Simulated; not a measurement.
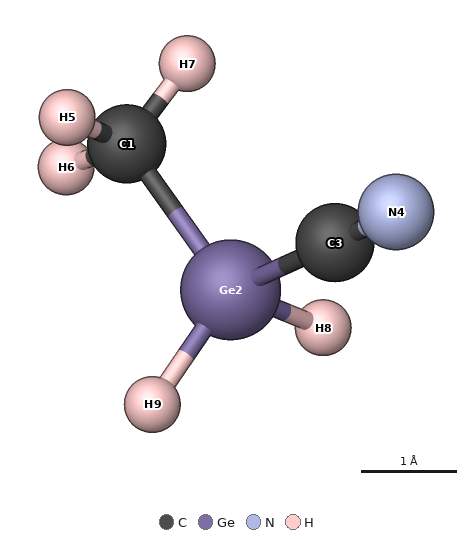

**Figure 1.** The input geometry of run A (ball-and-stick view, seen at a tilt; atoms are numbered from 1 in the order of the input). Sticks mark near contacts. Bond lengths as drawn: C–Ge 1.93 to 1.94 Å, C–H 1.09 Å, C–N 1.15 Å and Ge–H 1.53 Å.

**C2H5GeN: a changed input and its effect**

System: C2H5GeN, SMILES [CH3][GeH2][C]#N.
Method of run A: RKS revPBE-D4/def2-TZVPP.

The geometry comes from this level: PBE0-D4/def2-TZVP. Text and figures count atoms from 1; the logs count them from 0 in places.

**The input, run A**
```yaml
crystal:
  periodic: [false, false, false]
  atoms:
    - {symbol: C, position_ang: [-0.667480, 0.845754, -0.737579]}
    - {symbol: Ge, position_ang: [-0.133012, -0.346059, 0.698530]}
    - {symbol: C, position_ang: [1.588799, -1.087073, 0.230322]}
    - {symbol: N, position_ang: [2.614746, -1.513668, -0.072881]}
    - {symbol: H, position_ang: [0.066875, 1.642677, -0.853104]}
    - {symbol: H, position_ang: [-1.637993, 1.287174, -0.508547]}
    - {symbol: H, position_ang: [-0.741010, 0.292027, -1.673361]}
    - {symbol: H, position_ang: [-1.073610, -1.544371, 0.865442]}
    - {symbol: H, position_ang: [0.071185, 0.377238, 2.034078]}
basis:
  gaussian: {orbitals: def2-TZVPP}
hamiltonian: {xc: {name: revPBE}, dispersion: d4}
output: {orbitals: {seedname: orbitals}}
```

Hardware: 2 CPU threads, shared host.

**Output (run A)**
```
Functional definition: revPBE
  parameter kappa = 1.245
  parameter beta = 0.06672455060314922
  exchange = pbe_x(kappa = kappa, mu = beta*pi^2/3)
  correlation = pbe_c(beta = beta)
1168 factors; their error is unknown
mean field evaluation 1: about -60146.5588 eV, gradient 8.0e1 eV
mean field evaluation 2: about -60112.2858 eV, gradient 1.4e2 eV
mean field evaluation 4: about -60159.0888 eV, gradient 1.3e1 eV
mean field evaluation 8: about -60159.4450 eV, gradient 1.1e-1 eV
mean field evaluation 16: about -60159.4233 eV, gradient 2.7e-4 eV
mean field -60159.42326281 eV, -2210.8180273867 hartree, gradient 5.6e-5 eV, S^2 0.000000; 0 other end points of the search recorded, 0 dependent functions left out
reference -60159.42331223 eV, -2210.8180292028 hartree; 28, 28 occupied and 183, 183 virtual orbitals, 1168 factors
Total energy: -60159.88895858 eV, -2210.8351413906 hartree
```

The input of run B differs as follows (lines with − go, lines with + come):
```diff
-hamiltonian: {xc: {name: revPBE}, dispersion: d4}
+hamiltonian: {xc: lda}
```

What does this change do to the results?

The total energies belong to different models, so their difference says nothing on which is more stable or more accurate. The HOMO goes from −7.99 to −8.23 eV. The LUMO goes from −1.05 to −1.37 eV.

**Output (run B)**
```
Functional definition: SPW92
  exchange = slater_x
  correlation = pw_c
1168 factors; their error is unknown
mean field evaluation 1: about -60031.9558 eV, gradient 8.5e1 eV
mean field evaluation 2: about -59994.7573 eV, gradient 1.4e2 eV
mean field evaluation 4: about -60045.6071 eV, gradient 1.6e1 eV
mean field evaluation 8: about -60046.1417 eV, gradient 1.2e-1 eV
mean field evaluation 16: about -60046.1213 eV, gradient 2.5e-4 eV
mean field -60046.12127225 eV, -2206.6542560325 hartree, gradient 4.2e-5 eV, S^2 0.000000; 0 other end points of the search recorded, 0 dependent functions left out
reference -60046.12130870 eV, -2206.6542573718 hartree; 28, 28 occupied and 183, 183 virtual orbitals, 1168 factors
Total energy: -60046.12130870 eV, -2206.6542573718 hartree
```

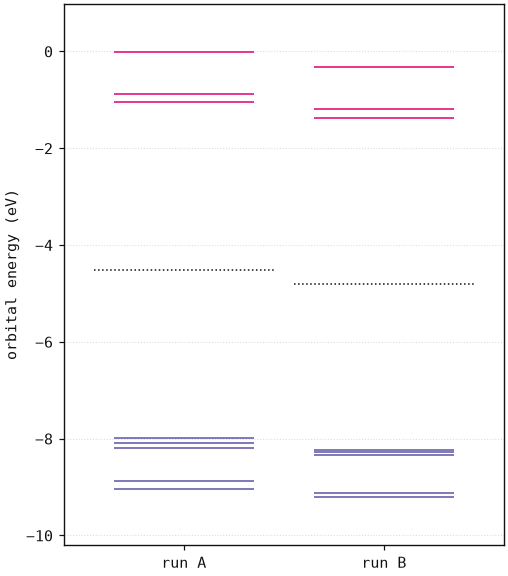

**Figure 2.** The five highest filled and three lowest empty orbital energies of the two runs; the dotted lines part filled from empty levels. The HOMO–LUMO gap is 6.94 eV in run A and 6.86 eV in run B.

**The two runs side by side**

| quantity | run A | run B |
| --- | --- | --- |
| outcome | converged | converged |
| total energy (hartree) | −2210.835141 | −2206.654257 |
| HOMO (eV) | −7.99 | −8.23 |
| LUMO (eV) | −1.05 | −1.37 |
| basis functions | 211 | 211 |
| wall time (shared host) | 2.6 s | 1.9 s |
